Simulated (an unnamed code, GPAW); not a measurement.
# Ballistic transport through graphene, current along armchair, 2 cells wide; one C replaced by Al, cheap and dear

How well does graphene, current along armchair, 2 cells wide; one C replaced by Al conduct at low bias, and how far do basis and functional move the answer?

Method: unnamed-code plane waves; Landauer transmission by layers, zero bias; PAW set soft_1, in the first sound run; inputs show where later runs differ, in GPAW 26.7.0 and the unnamed code.

## Step 1: The starting structure

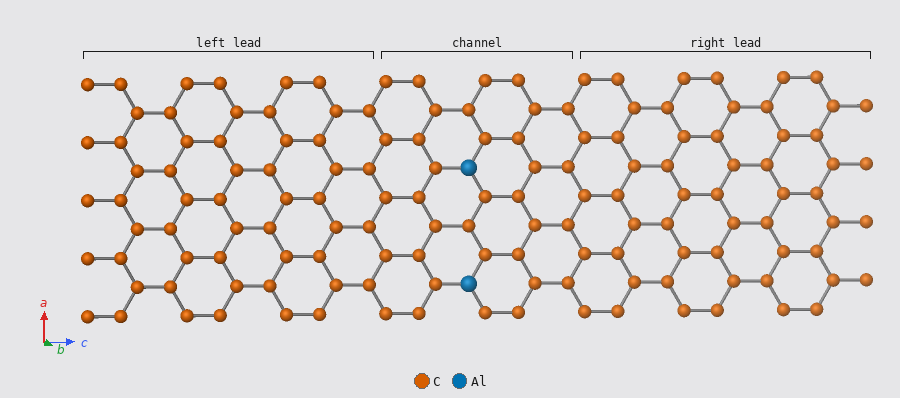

Start, viewed from the side, with the c axis across the page; carbon orange, aluminium blue. 2×1×1 cells are drawn. Some periodic images of atoms are drawn too.

The cell holds 64 atoms: 63 C and 1 Al. Its edges and angles: a = 4.920 Å, b = 12.000 Å, c = 34.087 Å, α = 90.0°, β = 90.0°, γ = 90.0°. Regions: left lead, 24 atoms (24 C); channel, 16 atoms (15 C and 1 Al); right lead, 24 atoms (24 C). Vacuum lies along b. The structure is stacked along c, and the current runs across the ab planes.

## Step 2: Plane-wave reference (PBE)

A plane-wave run comes first: its basis does not favour the atoms, so it serves as the reference for the orbital bases.

input.yaml

```yaml
crystal:
  lattice:
    - [4.92, 0.0, 0.0]
    - [0.0, 12.0, 0.0]
    - [0.0, 0.0, 34.086759893]
  atoms:
    - { symbol: C, position: [0.0, 0.5, 0.01041875] }
    - { symbol: C, position: [0.5, 0.5, 0.01041875] }
    - { symbol: C, position: [0.0, 0.5, 0.05208125] }
    - { symbol: C, position: [0.5, 0.5, 0.05208125] }
    - { symbol: C, position: [0.25, 0.5, 0.07291875] }
    - { symbol: C, position: [0.75, 0.5, 0.07291875] }
    - { symbol: C, position: [0.25, 0.5, 0.11458125] }
    - { symbol: C, position: [0.75, 0.5, 0.11458125] }
    - { symbol: C, position: [0.0, 0.5, 0.13541875] }
    - { symbol: C, position: [0.5, 0.5, 0.13541875] }
    - { symbol: C, position: [0.0, 0.5, 0.17708125] }
    - { symbol: C, position: [0.5, 0.5, 0.17708125] }
    - { symbol: C, position: [0.25, 0.5, 0.19791875] }
    - { symbol: C, position: [0.75, 0.5, 0.19791875] }
    - { symbol: C, position: [0.25, 0.5, 0.23958125] }
    - { symbol: C, position: [0.75, 0.5, 0.23958125] }
    - { symbol: C, position: [0.0, 0.5, 0.26041875] }
    - { symbol: C, position: [0.5, 0.5, 0.26041875] }
    - { symbol: C, position: [0.0, 0.5, 0.30208125] }
    - { symbol: C, position: [0.5, 0.5, 0.30208125] }
    - { symbol: C, position: [0.25, 0.5, 0.32291875] }
    - { symbol: C, position: [0.75, 0.5, 0.32291875] }
    - { symbol: C, position: [0.25, 0.5, 0.36458125] }
    - { symbol: C, position: [0.75, 0.5, 0.36458125] }
    - { symbol: C, position: [0.0, 0.5, 0.38541875] }
    - { symbol: C, position: [0.5, 0.5, 0.38541875] }
    - { symbol: C, position: [0.0, 0.5, 0.42708125] }
    - { symbol: C, position: [0.5, 0.5, 0.42708125] }
    - { symbol: C, position: [0.25, 0.5, 0.44791875] }
    - { symbol: C, position: [0.75, 0.5, 0.44791875] }
    - { symbol: Al, position: [0.25, 0.5, 0.48958125] }
    - { symbol: C, position: [0.75, 0.5, 0.48958125] }
    - { symbol: C, position: [0.0, 0.5, 0.51041875] }
    - { symbol: C, position: [0.5, 0.5, 0.51041875] }
    - { symbol: C, position: [0.0, 0.5, 0.55208125] }
    - { symbol: C, position: [0.5, 0.5, 0.55208125] }
    - { symbol: C, position: [0.25, 0.5, 0.57291875] }
    - { symbol: C, position: [0.75, 0.5, 0.57291875] }
    - { symbol: C, position: [0.25, 0.5, 0.61458125] }
    - { symbol: C, position: [0.75, 0.5, 0.61458125] }
    - { symbol: C, position: [0.0, 0.5, 0.63541875] }
    - { symbol: C, position: [0.5, 0.5, 0.63541875] }
    - { symbol: C, position: [0.0, 0.5, 0.67708125] }
    - { symbol: C, position: [0.5, 0.5, 0.67708125] }
    - { symbol: C, position: [0.25, 0.5, 0.69791875] }
    - { symbol: C, position: [0.75, 0.5, 0.69791875] }
    - { symbol: C, position: [0.25, 0.5, 0.73958125] }
    - { symbol: C, position: [0.75, 0.5, 0.73958125] }
    - { symbol: C, position: [0.0, 0.5, 0.76041875] }
    - { symbol: C, position: [0.5, 0.5, 0.76041875] }
    - { symbol: C, position: [0.0, 0.5, 0.80208125] }
    - { symbol: C, position: [0.5, 0.5, 0.80208125] }
    - { symbol: C, position: [0.25, 0.5, 0.82291875] }
    - { symbol: C, position: [0.75, 0.5, 0.82291875] }
    - { symbol: C, position: [0.25, 0.5, 0.86458125] }
    - { symbol: C, position: [0.75, 0.5, 0.86458125] }
    - { symbol: C, position: [0.0, 0.5, 0.88541875] }
    - { symbol: C, position: [0.5, 0.5, 0.88541875] }
    - { symbol: C, position: [0.0, 0.5, 0.92708125] }
    - { symbol: C, position: [0.5, 0.5, 0.92708125] }
    - { symbol: C, position: [0.25, 0.5, 0.94791875] }
    - { symbol: C, position: [0.75, 0.5, 0.94791875] }
    - { symbol: C, position: [0.25, 0.5, 0.98958125] }
    - { symbol: C, position: [0.75, 0.5, 0.98958125] }
kpoints:
  mp_grid: { grid: [9, 1, 2] }
hamiltonian:
  xc: pbe
  pseudopotentials: { kind: paw, paw: { folder: soft_1 } }
scf:
  occupations: { method: fermi_dirac, width: 0.1 }
output:
  transmission: { leads: [[0, 8]], e_range: [-0.5, 0.5], de: 0.025, kmesh: [24, 1] }
  write_potential: true
  write_density: true
  volumetric_format: npy
  elf: true
```

Started as:

```bash
$ dft run input.yaml --threads 4 --pin off --max-ram 12288MiB --backend cpu --events-out ev --progress --plain --runs-dir out
```

Numbers of over 12 decimals in the logs are rounded to 6 here.

Log:

```text
Engine: dft, aarch64-unknown-linux-gnu
Pseudopotentials: kind: paw
Pseudopotential: C, paw, valence charge 4, recommended cutoff 420 eV (normal), soft_1/C.paw
Pseudopotential: Al, paw, valence charge 3, recommended cutoff 420 eV (normal), soft_1/Al.paw
Functional definition: PBE
  parameter kappa = 0.804
  parameter beta = 0.066725
  exchange = pbe_x(kappa = kappa, mu = beta*pi^2/3)
  correlation = pbe_c(beta = beta)
Crystal: 64 atoms, lattice volume = 2012.482 Å³
Basis set: ecut = 420 eV, 39313 PW (Γ)
Bands: 192, of which v1, the nominal top of the filled ones, is band 128 counted from 1 (127 counted from 0)
Symmetry: 4 space group operations
Space group: Pmm2 (ITA 25), of the structure as read, at distance tolerance 1.3e-4 Å
k-points: 10 of 18
Non-local potential: C, projectors of the file, l = 0: 2, l = 1: 2, l = 2: 1
Non-local potential: Al, projectors of the file, l = 0: 2, l = 1: 2, l = 2: 1
PAW form: soft (Blöchl's): semilocal exchange-correlation on the pseudo side does not see the compensation charge
PAW one-centre angular grid: C, 110 points (default); XC on 64 Gauss nodes
PAW one-centre angular grid: Al, 110 points (default); XC on 64 Gauss nodes
Initial density: superposition of atomic densities (neutral atoms: chi_scale 0, normalization atom)
Initial wavefunctions: pseudopotential atomic-orbital guess
Functional: x = pbe(κ = 0.804, μ = 0.219515), c = pbe(β = 0.066725)
SCF iter   1: F=—  HF=-16375.624549 eV  |F-HF|=—  |Δ(HF+E_count)|=         —  Δρ=7.49e-2  dr2=1.19e2  ethr=3.10e-3  ⟨swp⟩=10.3  Hψ=12231  notcnv=0  defer=271
preconditioner: auto → LDOS  [metal: Δε(μ)=0.068 eV  Ē_g=16.125 eV  σ=0.100 eV  W_gap=0.16  n_scr=256 (ndim 8)  ℏωp=13.2 eV  f_vac=0.639  D(μ)=3.43/eV (n_scr^D=8)  β→1.0]
SCF iter   2: F=—  HF=-16353.998138 eV  |F-HF|=—  |Δ(HF+E_count)|=    2.16e1  Δρ=5.87e-2  dr2=2.27e2  ethr=3.10e-3  ⟨swp⟩=10.2  Hψ=7997  notcnv=0  defer=506
SCF iter   3: F=—  HF=-16334.411651 eV  |F-HF|=—  |Δ(HF+E_count)|=    1.96e1  Δρ=2.04e-2  dr2=2.79e1  ethr=3.10e-3  ⟨swp⟩=11.1  Hψ=7950  notcnv=0  defer=365
SCF iter   4: F=—  HF=-16330.133087 eV  |F-HF|=—  |Δ(HF+E_count)|=    4.28e0  Δρ=8.91e-3  dr2=9.68e0  ethr=3.10e-3  ⟨swp⟩=3.1  Hψ=2979  notcnv=0  defer=500
SCF iter   5: F=—  HF=-16329.295147 eV  |F-HF|=—  |Δ(HF+E_count)|=   8.38e-1  Δρ=5.93e-3  dr2=4.19e0  ethr=3.10e-3  ⟨swp⟩=2.2  Hψ=1782  notcnv=0  defer=497
SCF iter   6: F=—  HF=-16328.807794 eV  |F-HF|=—  |Δ(HF+E_count)|=   4.87e-1  Δρ=2.07e-3  dr2=5.70e-1  ethr=1.64e-3  ⟨swp⟩=2.5  Hψ=2240  notcnv=0  defer=501
SCF iter   7: F=—  HF=-16328.760238 eV  |F-HF|=—  |Δ(HF+E_count)|=   4.76e-2  Δρ=1.17e-3  dr2=5.24e-2  ethr=2.23e-4  ⟨swp⟩=2.2  Hψ=2101  notcnv=0  defer=498
SCF iter   8: F=—  HF=-16328.753675 eV  |F-HF|=—  |Δ(HF+E_count)|=   6.56e-3  Δρ=2.98e-4  dr2=3.10e-3  ethr=2.06e-5  ⟨swp⟩=2.9  Hψ=2285  notcnv=0  defer=487
SCF iter   9: F=—  HF=-16328.754314 eV  |F-HF|=—  |Δ(HF+E_count)|=   6.39e-4  Δρ=2.17e-4  dr2=1.98e-3  ethr=1.21e-6  ⟨swp⟩=2.1  Hψ=2479  notcnv=0  defer=485
SCF iter  10: F=—  HF=-16328.754359 eV  |F-HF|=—  |Δ(HF+E_count)|=   4.45e-5  Δρ=1.43e-4  dr2=9.67e-4  ethr=7.75e-7  ⟨swp⟩=2.1  Hψ=2381  notcnv=0  defer=485
SCF iter  11: F=—  HF=-16328.754297 eV  |F-HF|=—  |Δ(HF+E_count)|=   6.20e-5  Δρ=4.89e-5  dr2=1.23e-4  ethr=3.79e-7  ⟨swp⟩=1.9  Hψ=1457  notcnv=0  defer=485
SCF iter  12: F=—  HF=-16328.754294 eV  |F-HF|=—  |Δ(HF+E_count)|=   3.37e-6  Δρ=1.98e-5  dr2=1.82e-5  ethr=4.83e-8  ⟨swp⟩=2.0  Hψ=1704  notcnv=0  defer=485
SCF iter  13: F=—  HF=-16328.754976 eV  |F-HF|=—  |Δ(HF+E_count)|=   6.82e-4  Δρ=3.86e-6  dr2=3.08e-7  ethr=7.14e-9  ⟨swp⟩=2.1  Hψ=2334  notcnv=0  defer=485
SCF iter  14: F=-16328.754976 eV  HF=-16328.754976 eV  |F-HF|=4.77e-8  |Δ(HF+E_count)|=   4.25e-7  Δρ=1.51e-6  dr2=4.76e-8  ethr=3.92e-11  ⟨swp⟩=37.0  Hψ=19940  notcnv=0
SCF 1 converged in 14 iterations: F = -16328.754976 eV  dr2 = 4.76e-8
  greatest PAW one-centre occupation: 0.799 electrons in one spin orbital (limit 2), on the Al atom at site 30 (counted from 0), in its partial waves of l = 0
transmission: 57 of 559 steps passed
transmission: 116 of 559 steps passed
[...]
transmission: 559 of 559 steps passed
WARN: The output density's exchange-correlation potential varies sharply where the density is thin. Do not read a vacuum level from v_tot or v_xc, or from such a field of the output density. On a cell that repeats whose density bears no net charge and no dipole along the vacuum's axis use v_es (v_loc + v_h of the components); under efield.dipole_correction with no amplitude use v_es + v_field, which holds any externa [...]
Second SCF, for the conductance: iteration 1, dr2 3.323e-2 eV
Second SCF, for the conductance: iteration 2, dr2 2.055e-3 eV
Second SCF, for the conductance: iteration 3, dr2 1.212e-3 eV
Second SCF, for the conductance: iteration 4, dr2 1.499e-4 eV
Second SCF, for the conductance: iteration 5, dr2 2.622e-5 eV
Second SCF, for the conductance: iteration 6, dr2 7.967e-6 eV
Second SCF, for the conductance: iteration 7, dr2 2.427e-6 eV
Second SCF, for the conductance: iteration 8, dr2 7.433e-7 eV
Second SCF, for the conductance: iteration 9, dr2 2.833e-7 eV
Second SCF, for the conductance: iteration 10, dr2 7.336e-8 eV
Second SCF, for the conductance: iteration 11, dr2 1.588e-8 eV
Second SCF, for the conductance: iteration 12, dr2 3.474e-9 eV
transmission: 57 of 559 steps passed
transmission: 116 of 559 steps passed
[...]
transmission: 559 of 559 steps passed
SCF converged after 14 iterations
Free energy (F): -16328.754976 eV
Harris-Foulkes:  -16328.754976 eV  (|F-HF|=4.77e-8)
Internal energy: -16328.615023 eV  (E = F + TS)
E sigma→0 (E₀):  -16328.684999 eV
Entropy (-TS):   -0.139953 eV (-2.187 meV/atom)
Fermi energy:    -1.383633 eV
--- Per-component energies (eV) ---
  E_band       = -2569.616706
  E_kinetic    = 5643.427655
  E_local      = -57780.758368  (includes V_loc(G=0)·N_el)
  E_nonlocal   = 1509.567663
  E_hartree    = 26124.618021
  E_xc         = -3007.367241
  E_vxc        = -3685.558787  (∫ρ·V_xc dr)
  E_paw        = -6784.045734  (= ΣΔE_a)
  E_vpaw       = -505.532027  (= ΣTr[D̂ρ^β])
  E_aug_tail   = 0.001024  (compensation charges beyond the density's cutoff)
  E_ewald      = 17965.941957
  E_smearing   = -0.139953  (= −TS)
  E_closure    = 0.000000  (closes the sum)
  Σ components = -16328.754976   (vs F -16328.754976, Δ=0.00e0)
--- Band table (eV; the first three rows and the last of 10) ---
  k-point 0: bands = [... 124 lower, -3.0872, -2.2014, -1.7307, -1.3986, 0.5292, 0.5321, 0.5997, 0.7286, ... 60 higher]
  k-point 1: bands = [... 124 lower, -3.0872, -2.2014, -1.7310, -1.3986, 0.5340, 0.5345, 0.6935, 0.6956, ... 60 higher]
  k-point 2: bands = [... 124 lower, -2.7178, -2.2657, -1.6189, -1.5703, 0.4127, 0.4134, 0.5271, 0.5552, ... 60 higher]
  k-point 9: bands = [... 124 lower, -2.4106, -2.1705, -2.0520, -1.4891, -0.2196, 0.0622, 0.2017, 0.5061, ... 60 higher]
--- Transmission ---
  basis      : 517 plane waves across, 43 finite elements along
  points     : 13, standing for a mesh of 24 x 1
  filling    : by a second SCF (12 iterations) under fermi_dirac of width 0.025852 eV on a mesh of 24 x 1 x 9, whose Fermi level is -1.364741 eV
  energies   : 41 from -0.500000 to 0.500000 eV about the Fermi level, 0.025000 eV apart; the leads are filled to 0.000000 eV, and channels, transmission and decay are at 0.000000 eV
  crystal 0  : C8, at the sites [0, 8], period 4.2608 Å, over 33.02 Å; its Hamiltonian steps by up to 66.2 meV: too much for a lead, lay more layers or, if its atoms are ordered, name the step of that order
    offset         : up to 0.0000 Å between an atom of the period and one for which it stands
    filled         : 110.9 meV under the level at which it is neutral
    channels       : 8.333333e-2 a spin
    conductance    : 1.0925e13 S/m² at 300 K; may be off by some 0.0 % by where its bands' edges are placed, 246.0 % from the k-mesh, 5.4 % from the distance to neutral
    slowest decay  : 0.0431 /Å at (0.3750, 0.0000)
  junction   : crystal 0 to crystal 0, 0.71 to 30.54 Å
    transmission   : 5.500284e-2 a spin
    conductance    : 7.2302e12 S/m² at 300 K (1.4451e13 on every other point, 7.2195e12 on every other energy)
    error estimate : 0.1 % from the energy spacing and 0.0 % from band edges of the leads and from resonances (wavevectors taken as independent; lower de), 246.6 % from the k-mesh, 13.5 % from the steps of its leads' Hamiltonians or their offsets (lay more layers), 7.3 % from the distance to neutral
    resistance     : 4.6772e-2 Ω µm² beyond half of each lead's own
```

Run time: 1.6 h. Hardware: 4 threads of Arm Neoverse V1, shared host; peak memory 11 GiB; 6.1 h of CPU time.

This step gave:

```
free energy                                             : -16328.7550 eV
smearing term TS                                        : 0.1400 eV
symmetry operations                                     : 4
lead level                                              : 0 eV from the Fermi level
transmission at the Fermi level (one spin)              : 0.05500
open channels of the lead at the Fermi level (one spin) : 0.08333
step of the potential along the lead                    : 66.2 meV
offset of the lead                                      : 0 Å
filling of the lead less its bulk value, in size        : 110.9 meV
slowest decay of the lead                               : 0.0431 Å⁻¹
conductance                                             : 0.05509 G₀
```

One spin. Transmission, zone mean against energy, zero at the Fermi level:

| energy (eV) | transmission, zone mean |
| --- | --- |
| -0.500 | 0.147 |
| -0.400 | 0.134 |
| -0.300 | 0.133 |
| -0.200 | 0.0981 |
| -0.100 | 0.0531 |
| 0.000 | 0.0550 |
| 0.100 | 0.0687 |
| 0.200 | 0.0539 |
| 0.300 | 0.0558 |
| 0.400 | 0.0594 |
| 0.500 | 0.0858 |

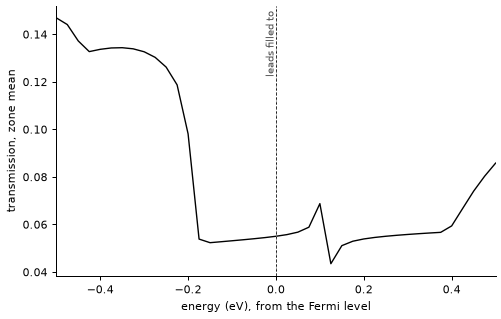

Transmission, zone mean against energy.

One spin. Table of open channels, zone mean by energy, zero at the Fermi level:

| energy (eV) | open channels, zone mean |
| --- | --- |
| -0.500 | 0.333 |
| -0.400 | 0.25 |
| -0.300 | 0.25 |
| -0.200 | 0.25 |
| -0.100 | 0.0833 |
| 0.000 | 0.0833 |
| 0.100 | 0.0833 |
| 0.200 | 0.0833 |
| 0.300 | 0.0833 |
| 0.400 | 0.167 |
| 0.500 | 0.25 |

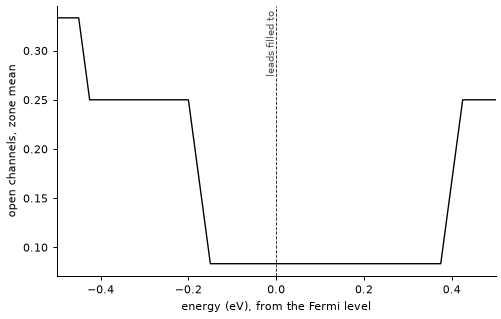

Open channels, zone mean, plotted against energy.

At 0.0000 eV from the Fermi level; k in fractions of b1, b2; points that symmetry leaves. k resolved, by row:

| spin | k1 | k2 | weight | t_junction_0 | channels_crystal_0 |
| --- | --- | --- | --- | --- | --- |
| - | 0 | 0 | 0.04167 | 0 | 0 |
| - | 0.04167 | 0 | 0.08333 | 0 | 0 |
| - | 0.08333 | 0 | 0.08333 | 0 | 0 |
| - | 0.125 | 0 | 0.08333 | 0 | 0 |
| - | 0.1667 | 0 | 0.08333 | 0 | 0 |
| - | 0.2083 | 0 | 0.08333 | 0 | 0 |
| - | 0.25 | 0 | 0.08333 | 0 | 0 |
| - | 0.2917 | 0 | 0.08333 | 0 | 0 |
| - | 0.3333 | 0 | 0.08333 | 0.66 | 1 |
| - | 0.375 | 0 | 0.08333 | 0 | 0 |
| - | 0.4167 | 0 | 0.08333 | 0 | 0 |
| - | 0.4583 | 0 | 0.08333 | 0 | 0 |
| - | 0.5 | 0 | 0.04167 | 0 | 0 |

Crystal 0, spin -, k parallel (0, 0); distinct values, listed up to 1.5 1/Å. The Im kz of the slowest decaying states by energy, zero at the Fermi level:

| energy (eV) | decay 1 (Å⁻¹) | decay 2 (Å⁻¹) | decay 3 (Å⁻¹) | decay 4 (Å⁻¹) |
| --- | --- | --- | --- | --- |
| -0.500 | 0.222 | 0.416 | 0.487 | 0.487 |
| -0.400 | 0.223 | 0.423 | 0.485 | 0.485 |
| -0.300 | 0.223 | 0.429 | 0.482 | 0.482 |
| -0.200 | 0.222 | 0.435 | 0.478 | 0.478 |
| -0.100 | 0.221 | 0.441 | 0.473 | 0.474 |
| 0.000 | 0.220 | 0.447 | 0.467 | 0.468 |
| 0.100 | 0.217 | 0.452 | 0.461 | 0.461 |
| 0.200 | 0.215 | 0.454 | 0.454 | 0.457 |
| 0.300 | 0.212 | 0.445 | 0.446 | 0.462 |
| 0.400 | 0.208 | 0.436 | 0.437 | 0.467 |
| 0.500 | 0.204 | 0.426 | 0.426 | 0.472 |

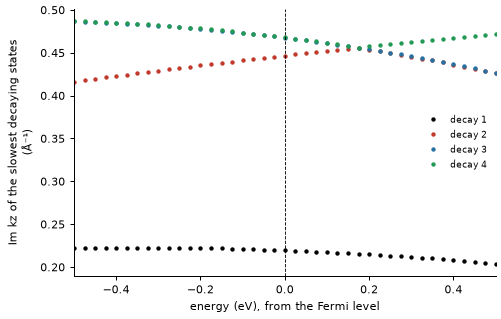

Im kz of the slowest decaying states against energy.

The electrostatic potential energy of an electron (with the applied field's), less the Fermi level, planar mean oscillates, so the rows of the table below give means over windows of 2.13 Å about each position, cut where the curve ends. Its first 14 maxima inside the range that stand out by 2 % of the span (Å: eV): 1.1: 3.12, 3.3: 3.13, 5.4: 3.16, 7.5: 3.21, 9.7: 3.28, 11.8: 3.39, 13.9: 3.57, 15.9: 3.32, 18.0: 3.67, 20.2: 3.50, 22.3: 3.37, 24.4: 3.28, 26.6: 3.21, 28.7: 3.17. Its first 14 minima: 2.1: 0.679, 4.3: 0.699, 6.4: 0.735, 8.5: 0.793, 10.7: 0.881, 12.8: 1.02, 14.9: 1.22, 17.2: 1.19, 19.2: 1.09, 21.3: 0.969, 23.4: 0.868, 25.6: 0.792, 27.7: 0.738, 29.8: 0.701.

The electrostatic potential energy of an electron (with the applied field's), less the Fermi level, planar mean by z; means over each step:

| z (Å) | electrostatic potential energy of an electron (with the applied field's), less the Fermi level, planar mean (eV) |
| --- | --- |
| 1.06 | 1.69 |
| 3.19 | 1.71 |
| 5.32 | 1.73 |
| 7.46 | 1.78 |
| 9.58 | 1.85 |
| 11.71 | 1.96 |
| 13.84 | 2.13 |
| 15.97 | 2.26 |
| 18.11 | 2.16 |
| 20.23 | 2.06 |
| 22.36 | 1.94 |
| 24.50 | 1.85 |
| 26.62 | 1.78 |
| 28.75 | 1.74 |
| 30.89 | 1.71 |
| 33.02 | 1.76 |

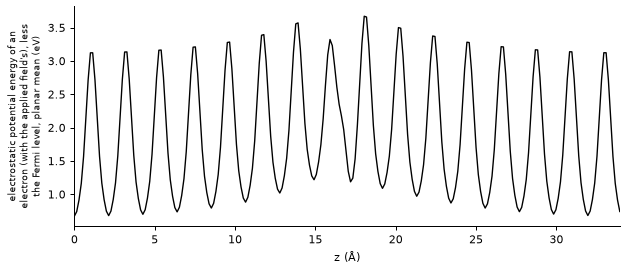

Electrostatic potential energy of an electron (with the applied field's), less the Fermi level, planar mean against z.

The valence density, planar mean oscillates, so the rows of the table below give means over windows of 2.13 Å about each position, cut where the curve ends. Its first 14 maxima inside the range that stand out by 2 % of the span (Å: e/Å³): 2.1: 0.183, 4.3: 0.183, 6.4: 0.183, 8.5: 0.183, 10.7: 0.183, 12.8: 0.183, 14.9: 0.182, 17.2: 0.169, 19.2: 0.182, 21.3: 0.183, 23.4: 0.183, 25.6: 0.183, 27.7: 0.183, 29.8: 0.183. Its first 14 minima: 1.0: 0.0864, 3.1: 0.0864, 5.3: 0.0864, 7.5: 0.0864, 9.7: 0.0864, 11.8: 0.0864, 13.9: 0.0863, 16.2: 0.0743, 18.2: 0.0886, 20.2: 0.0867, 22.3: 0.0866, 24.4: 0.0865, 26.6: 0.0865, 28.7: 0.0865.

The valence density, planar mean by z; means over each step:

| z (Å) | valence density, planar mean (e/Å³) |
| --- | --- |
| 1.06 | 0.127 |
| 3.19 | 0.127 |
| 5.32 | 0.127 |
| 7.46 | 0.127 |
| 9.58 | 0.127 |
| 11.71 | 0.127 |
| 13.84 | 0.127 |
| 15.97 | 0.118 |
| 18.11 | 0.129 |
| 20.23 | 0.127 |
| 22.36 | 0.127 |
| 24.50 | 0.127 |
| 26.62 | 0.127 |
| 28.75 | 0.127 |
| 30.89 | 0.127 |
| 33.02 | 0.124 |

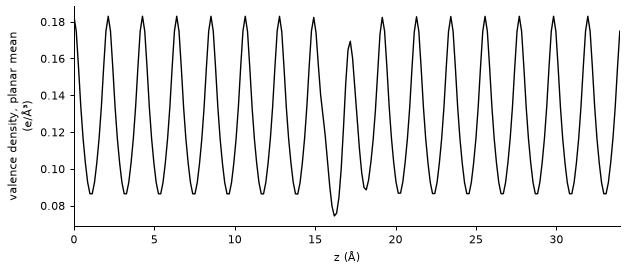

Valence density, planar mean against z.

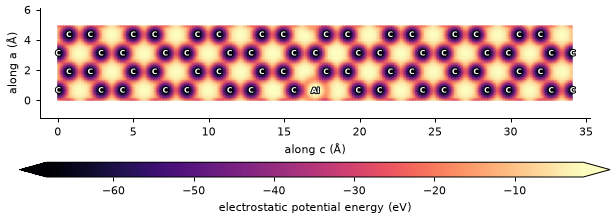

Electrostatic potential energy in the ca plane at fractional y = 0.500, with atoms of C and Al within 0.2 Å of it. With pseudopotentials it is smooth inside the atoms' cores, unlike the true potential. The map starts off the cell's origin, so that atoms lie inside it.

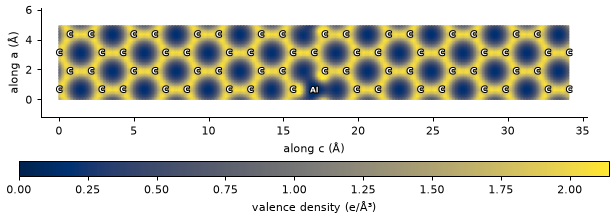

Valence density in the ca plane at fractional y = 0.500, with atoms of C and Al within 0.2 Å of it. It is the smooth field of the valence electrons, not physical close to the nuclei. The map starts off the cell's origin, so that atoms lie inside it.

[end of part 1 of 3]

[Logs are printed without paths, hosts, clocks, repeated set-up lines and the standing remarks that a program may print on its own settings, such as how far it seeks lower states.]

[Hosts, paths, dates, database ids (printed as entryN), source tags and the programs' standing remarks are cut or masked in the printed files.]
